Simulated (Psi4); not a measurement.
# BNH2F (SMILES N[B]F): UBHLYP/def2-TZVP

Aim: the vertical ionisation energy of BNH2F at UBHLYP/def2-TZVP, from 2 runs. 

The results are computed with Psi4 1.11.

1 further run of the same task is left out (set aside as unsound or not needed).

### Step 1. The structure to begin with

BNH2F: 5 atoms, total charge 0, spin state doublet. SMILES: `N[B]F`. Geometry: relaxed at PBE0-D4/def2-TZVP. This is one conformer, not always the lowest.

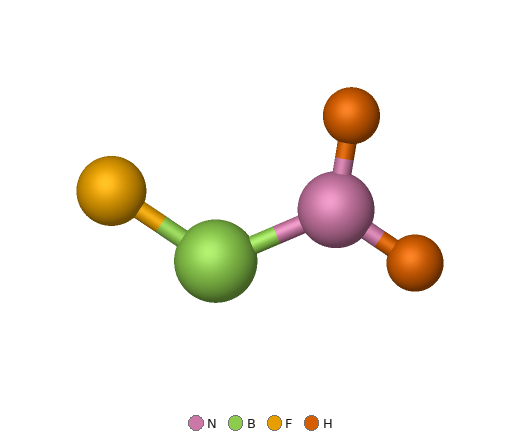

The structure, seen from a chosen angle (nitrogen pink, boron green, fluorine amber, hydrogen orange).

### Step 2. A single-point energy at UBHLYP/def2-TZVP

Input file bfh2n.xyz:

```xyz
5
BFH2N
N     -0.315200     0.284600    -0.298300
B      0.256800    -0.904700     0.119300
F      1.186500    -0.957100     1.060600
H     -1.019600     0.322000    -1.012000
H     -0.058500     1.181700     0.088900
```

Input file bfh2n_ase.py:

```python
import numpy as np
from ase.calculators.psi4 import Psi4
from ase.io import read

mol = read('bfh2n.xyz')
calc = Psi4(atoms=mol, method='bhhlyp', basis='def2-TZVP', memory='1600MB', num_threads=1, charge=0, multiplicity=2, label='psi4-calc', reference='uks')
calc.psi4.set_options({'puream': True, 'e_convergence': 1e-09, 'd_convergence': 1e-08, 'scf_type': 'pk', 'dft_radial_points': 99, 'dft_spherical_points': 590, 'maxiter': 200})
mol.calc = calc

print(f'energy: {mol.get_potential_energy():.6f} eV')
```

Launch:

```bash
$ python bfh2n_ase.py
```

psi4-calc.dat:

```text
[...]
  Running in c1 symmetry.
[...]
  Nuclear repulsion =   58.822788592119622
[...]
  Multiplicity = 2
[...]
  Nalpha       = 12
  Nbeta        = 11
[...]
    Number of basis functions: 105
[...]
   @UKS iter   1:  -180.47663655966480   -5.12059e-01   6.89154e-03 DIIS/ADIIS
[...]
   @UKS iter  12:  -180.67433392340178   -1.84173e-11   8.09330e-09 DIIS
[...]
   @S^2 Observed:                7.519629454E-01
[...]
    Orbital Energies [Eh]
    ---------------------
    Alpha Occupied:
       1A    -25.308353     2A    -14.807581     3A     -7.146205
       4A     -1.371901     5A     -1.007128     6A     -0.654950
       7A     -0.605579     8A     -0.592450     9A     -0.547794
      10A     -0.528348    11A     -0.372534    12A     -0.266299
    Alpha Virtual:
      13A      0.059413    14A      0.063050    15A      0.103076
      16A      0.108753    17A      0.165267    18A      0.169226
      19A      0.178570    20A      0.301944    21A      0.359711
      22A      0.422246    23A      0.422825    24A      0.474564
      25A      0.484171    26A      0.520078    27A      0.527453
[...]
  @UKS Final Energy:  -180.67433392340178
   => Energetics <=
    Nuclear Repulsion Energy =             58.8227885921196219
    One-Electron Energy =                -364.6498239455511339
    Two-Electron Energy =                 136.6529573889887956
    DFT Exchange-Correlation Energy =     -11.5002559589590980
    Empirical Dispersion Energy =           0.0000000000000000
    VV10 Nonlocal Energy =                  0.0000000000000000
    Total Energy =                       -180.6743339234017753
[...]
 Multipole Moments:
 ------------------------------------------------------------------------------------
     Multipole            Electronic (a.u.)      Nuclear  (a.u.)        Total (a.u.)
 ------------------------------------------------------------------------------------
 L = 1.  Multiply by 2.5417464519 to convert [e a0] to [Debye]
 Dipole X            :          1.8619553           -2.3631777           -0.5012224
 Dipole Y            :         -2.4102891            3.1622160            0.7519269
 Dipole Z            :          1.5634121           -1.9699293           -0.4065172
 Magnitude           :                                                    0.9908956
[...]
```

Standard output:

```text
energy: -4916.399045 eV
```

It took 26 s on 1 thread of Intel Xeon Platinum 8259CL at 2.50GHz (Skylake/Cascade Lake), shared host; peak memory 0.65 GiB.

### Step 3. The singlet cation: energy and forces at BHLYP/def2-TZVP

bfh2n.xyz is that of step 2.

Input file calc.py:

```python
import psi4

psi4.set_memory(1600000000)
psi4.set_num_threads(1)
psi4.set_output_file('bfh2n.out', False)

with open('bfh2n.xyz') as f:
    atoms = ''.join(f.readlines()[2:])
m = psi4.geometry('1 1\n' + atoms + 'symmetry c1')

psi4.set_options({
    'puream': True,
    'e_convergence': 1e-09,
    'd_convergence': 1e-08,
    'scf_type': 'pk',
    'dft_radial_points': 99,
    'dft_spherical_points': 590,
})

result, w = psi4.gradient('bhhlyp/def2-TZVP', return_wfn=True)
psi4.oeprop(w, 'MULLIKEN_CHARGES', 'LOWDIN_CHARGES', 'QUADRUPOLE')
print('gradient / Eh bohr^-1')
print(result.np.round(6))
print(f'energy = {w.energy():.10f} Eh')
```

Launch:

```bash
$ python calc.py
```

bfh2n.out:

```text
[...]
  Running in c1 symmetry.
[...]
  Nuclear repulsion =   58.822788592119622
[...]
  Multiplicity = 1
[...]
  Nalpha       = 11
  Nbeta        = 11
[...]
    Number of basis functions: 105
[...]
   @RKS iter   1:  -180.15646074398663   -1.91883e-01   6.65630e-03 DIIS/ADIIS
[...]
   @RKS iter  11:  -180.34738827836009   -6.59384e-12   5.40038e-09 DIIS
[...]
    Orbital Energies [Eh]
    ---------------------
    Doubly Occupied:
       1A    -25.621667     2A    -15.096244     3A     -7.544609
       4A     -1.667957     5A     -1.283205     6A     -0.940737
       7A     -0.876769     8A     -0.871260     9A     -0.839833
      10A     -0.806604    11A     -0.647948
[...]
  @RKS Final Energy:  -180.34738827836009
   => Energetics <=
    Nuclear Repulsion Energy =             58.8227885921196219
    One-Electron Energy =                -357.8005048552500966
    Two-Electron Energy =                 129.9486236387605231
    DFT Exchange-Correlation Energy =     -11.3182956539901554
    Empirical Dispersion Energy =           0.0000000000000000
    VV10 Nonlocal Energy =                  0.0000000000000000
    Total Energy =                       -180.3473882783600857
[...]
  -Total Gradient:
     Atom            X                  Y                   Z
    ------   -----------------  -----------------  -----------------
       1        0.011131415370     0.074997003573     0.021836552803
       2       -0.058627035662    -0.116505081654    -0.076085664248
       3        0.051707837717     0.041185592421     0.058508003986
       4        0.002016816117    -0.004884536234     0.001371788332
       5       -0.006239159835     0.005208723321    -0.005640759574
[...]
 Multipole Moments:
 ------------------------------------------------------------------------------------
     Multipole            Electronic (a.u.)      Nuclear  (a.u.)        Total (a.u.)
 ------------------------------------------------------------------------------------
 L = 1.  Multiply by 2.5417464519 to convert [e a0] to [Debye]
 Dipole X            :          1.2703602           -2.3631777           -1.0928175
 Dipole Y            :         -3.1948849            3.1622160           -0.0326688
 Dipole Z            :          0.8502080           -1.9699293           -1.1197213
 Magnitude           :                                                    1.5649579
 L = 2.  Multiply by 1.3450342976 to convert [e a0^2] to [Debye ang]
 Quadrupole XX       :        -50.3261399           41.1814535           -9.1446864
 Quadrupole XY       :         30.8605718          -31.6418228           -0.7812510
[...]
  Mulliken Charges: (a.u.)
   Center  Symbol    Alpha    Beta     Spin     Total
       1     N     3.66168  3.66168  0.00000 -0.32336
       2     B     2.12877  2.12877  0.00000  0.74246
       3     F     4.54197  4.54197  0.00000 -0.08394
       4     H     0.34178  0.34178  0.00000  0.31644
       5     H     0.32580  0.32580  0.00000  0.34840
   Total alpha = 11.00000, Total beta = 11.00000, Total charge =  1.00000
  Lowdin Charges: (a.u.)
   Center  Symbol    Alpha    Beta     Spin     Total
       1     N     3.42376  3.42376  0.00000  0.15248
[...]
```

Standard output:

```text
gradient / Eh bohr^-1
[[ 0.011131  0.074997  0.021837]
 [-0.058627 -0.116505 -0.076086]
 [ 0.051708  0.041186  0.058508]
 [ 0.002017 -0.004885  0.001372]
 [-0.006239  0.005209 -0.005641]]
energy = -180.3473882784 Eh
```

Wall time 25 s (1 thread of Intel Xeon Platinum 8259CL at 2.50GHz (Skylake/Cascade Lake), shared host); peak memory 0.63 GiB.

### Step 4. Results

Level: UBHLYP/def2-TZVP.

| quantity | value |
| --- | --- |
| doublet BNH2F: total energy | -180.67433 Eh |
| doublet BNH2F: dipole moment | 2.52 D |
| doublet BNH2F: HOMO energy (highest over α and β) | -7.25 eV |
| doublet BNH2F: LUMO energy (lowest over α and β) | -0.61 eV |
| doublet BNH2F: ⟨S²⟩ | 0.752 |
| singlet cation: total energy | -180.34739 Eh |
| singlet cation: HOMO energy | -17.63 eV |
| singlet cation: LUMO energy | -10.35 eV |
| singlet cation: HOMO–LUMO gap | 7.28 eV |
| singlet cation: largest force on an atom | 7.764 eV/Å |
| vertical ionisation energy (to the singlet cation) | 8.897 eV |

What this shows: The vertical ionisation energy comes to 8.90 eV (205 kcal/mol). Only the singlet of the ionised species was computed; a triplet could lie lower.
